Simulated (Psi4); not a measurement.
**CC3/cc-pVTZ run of H4P+ (phosphonium)**

We compute a single-point energy of H4P+ (phosphonium). The job is set up through a QCSchema input.

The calculation is run with Psi4 1.11.

### 1 The structure to begin with

The species is H4P+ (5 atoms), typed as a singlet with charge +1. SMILES: `[PH4+]`. Geometry: a GFN2-xTB relaxation, a rough one for these elements and not checked as a minimum.

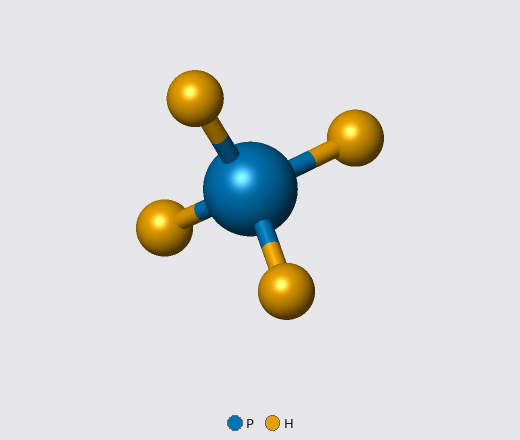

The structure, seen from a chosen angle (phosphorus blue, hydrogen amber).

### 2 The energy at CC3/cc-pVTZ

Contents of h4p.json:

```json
{
  "schema_name": "qcschema_input",
  "schema_version": 1,
  "molecule": {
    "schema_name": "qcschema_molecule",
    "schema_version": 2,
    "symbols": ["P", "H", "H", "H", "H"],
    "geometry": [-3.779e-05, 0.0, 9.449e-05, 2.56522763, -0.1158969, 0.39769286, -1.16656573, -1.92005623, 1.30581965, -0.49484368, -0.25275087, -2.53854469, -0.90376152, 2.2887229, 0.83493769],
    "molecular_charge": 1,
    "molecular_multiplicity": 1,
    "fix_symmetry": "c1"
  },
  "driver": "energy",
  "model": {
    "method": "cc3",
    "basis": "cc-pVTZ"
  },
  "keywords": {
    "puream": true,
    "e_convergence": 1e-09,
    "d_convergence": 1e-08,
    "scf_type": "pk",
    "num_frozen_docc": 5
  }
}
```

On the command line:

```bash
$ psi4 --qcschema h4p.json -n 1 --memory 1600MB
```

stdout:

```text
Psi4 1.11 release

   => Loading Basis Set <=

    Name: CC-PVTZ
    Role: ORBITAL
    Keyword: BASIS

         ---------------------------------------------------------
                                   SCF
                              RHF Reference
                        1 Threads,   1525 MiB Core
         ---------------------------------------------------------

  ==> Geometry <==

    Molecular point group: c1
    Full point group: C1

    Geometry (in Bohr), charge = 1, multiplicity = 1:

       Center              X                  Y                   Z               Mass
    ------------   -----------------  -----------------  -----------------  -----------------
         P           -0.000005984463    -0.000000544147     0.000013602231    30.973761998420
         H            2.565259435537    -0.115897444147     0.397611972231     1.007825032230
         H           -1.166533924463    -1.920056774147     1.305738762231     1.007825032230
         H           -0.494811874463    -0.252751414147    -2.538625577769     1.007825032230
         H           -0.903729714463     2.288722355853     0.834856802231     1.007825032230

  Running in c1 symmetry.

[... 77 lines left out ...]
   @RHF iter SAD:  -342.89976396596381   -3.42900e+02   0.00000e+00
[... 2 lines left out ...]
   @RHF iter   3:  -342.80574502740131   -5.03928e-03   1.63970e-04 ADIIS/DIIS
[... 2 lines left out ...]
   @RHF iter   6:  -342.80606049958072   -2.73206e-07   4.23516e-07 DIIS
[... 2 lines left out ...]
  Energy and wave function converged.
[... 30 lines left out ...]
    Nuclear Repulsion Energy =             24.5037951482537295
[... 2 lines left out ...]
    Total Energy =                       -342.8060605013985196
[... 16 lines left out ...]
 Dipole Z            :          0.0002050           -0.0002140           -0.0000090
[... 93 lines left out ...]
	Nuclear Rep. energy          =     24.50379514825373
[... 2 lines left out ...]
	Two-electron energy          =     10.12831566558924
[... 21 lines left out ...]
    E_Convergence   =     1.0e-09
[... 27 lines left out ...]
    13        -0.193732948506256    1.725e-09    0.010961    0.017270    0.017270    0.148743

    Iterations converged.

    Largest TIA Amplitudes:
              3   1        -0.0146732484
              1   3         0.0146028026
              2   2         0.0143581464
              0   0        -0.0059620668
              3  10         0.0058067998
              1  12         0.0056953924
              2  11         0.0056046393
              0   9         0.0042070281
              3  14         0.0034679683
              1   2        -0.0033657484

    Largest TIjAb Amplitudes:
      2   2   2   2        -0.0299650605
      1   1   7   7        -0.0293731621
      3   3   1   1        -0.0287440802
      3   3   8   8        -0.0280693922
      1   1   1   1        -0.0265005776
      3   3   3   3        -0.0256741567
      2   2   3   3        -0.0252477987
      1   1   2   2        -0.0244597600
      1   1   3   3        -0.0227624748
      2   2   8   8        -0.0205967614

    SCF energy       (wfn)                    = -342.806060501398520
    Reference energy (file100)                = -342.806060501399372

    Opposite-spin MP2 correlation energy      =   -0.138572280041475
    Same-spin MP2 correlation energy          =   -0.021022196899148
    Singles MP2 correlation energy            =   -0.000000000000000
    MP2 correlation energy                    =   -0.159594476940622
      * MP2 total energy                      = -342.965654978340012
    CC3 correlation energy                    =   -0.193732948506256
      * CC3 total energy                      = -342.999793449905610

    Psi4 run time: 0:00:38.26
```

The result, in JSON:

```text
{
 "driver": "energy",
 "model": {
  "method": "cc3",
  "basis": "cc-pVTZ"
 },
 "success": true,
 "return_result": -342.9997934499056,
 "properties": {
  "calcinfo_nbasis": 90,
  "calcinfo_nmo": 90,
  "calcinfo_nalpha": 9,
  "calcinfo_nbeta": 9,
  "calcinfo_natom": 5,
  "nuclear_repulsion_energy": 24.50379514825373,
  "return_energy": -342.9997934499056,
  "scf_one_electron_energy": -516.7749783970194,
  "scf_two_electron_energy": 149.46512274736713,
  "scf_dipole_moment": [-2.8531291717259766e-05, -1.891568613376915e-05, -9.042808617867881e-06],
  "scf_total_energy": -342.8060605013985,
  "scf_iterations": 8,
  "mp2_same_spin_correlation_energy": -0.021022196899147583,
  "mp2_opposite_spin_correlation_energy": -0.1385722800414749,
  "mp2_singles_energy": -2.886225265779769e-27,
  "mp2_doubles_energy": -0.15959447694062248,
  "mp2_correlation_energy": -0.15959447694062248,
  "mp2_total_energy": -342.96565497834
 }
}
```

Run time: 39 s. Hardware: 1 thread of Intel Xeon 6975P-C (Granite Rapids), shared host; peak memory 0.86 GiB.

### 3 Results

Level: CC3/cc-pVTZ, 5 core orbitals frozen.

| quantity | value |
| --- | --- |
| ground-state or mean-field energy | -342.99979 Eh |
| HOMO energy (Hartree–Fock orbitals) | -22.95 eV |
| LUMO energy (Hartree–Fock orbitals) | -2.27 eV |
| HOMO–LUMO gap (Hartree–Fock orbitals) | 20.69 eV |
| correlation energy (5 core orbitals frozen) | -193.7 mEh |
| T1 diagnostic | 0.011 |
